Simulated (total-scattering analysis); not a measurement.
# Simulated diffraction from amorphous Zr

The sample is amorphous Zr at 300 K, 500 atoms in a periodic box. The method: classical molecular dynamics, EAM Zr potential (Mendelev and Ackland, Philos. Mag. Lett. 87, 349 (2007)). The density is 6.42 g/cm³. All curves are averages over 8.0 ps. How it was made: 500 atoms placed at random at 6.06 g/cm³, melted at 2870 K for 8 ps, cooled at 20 K/ps. So fast a quench leaves no time for crystals.

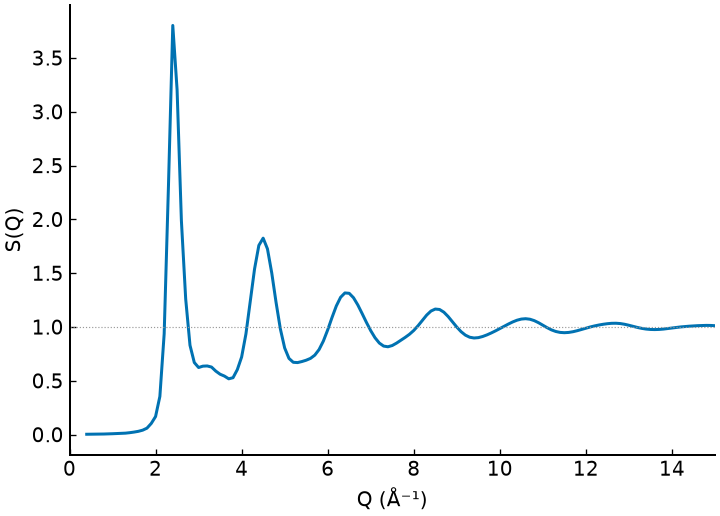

S(Q) has its highest peak at Q = 2.42 Å⁻¹, where it reaches about 3.9. With a single element every pair has the same weight, so X-rays and neutrons give the same S(Q). The nearest neighbours lie 3.11 Å apart. Further peaks follow at 4.5 and 6.4 Å⁻¹, lower and lower as S(Q) settles to 1. Beyond 6 Å⁻¹ the maxima of the curve follow one another every 2.12 Å⁻¹ or so. Such a ripple comes from one sharp distance of about 2π/2.12 = 3.0 Å: the nearest Zr–Zr pairs, 3.11 Å apart.

Run time: 62 s on 1 thread of Arm Neoverse V2, shared host (LAMMPS, dynamics of 75826 steps in all, Zr, 500 atoms).
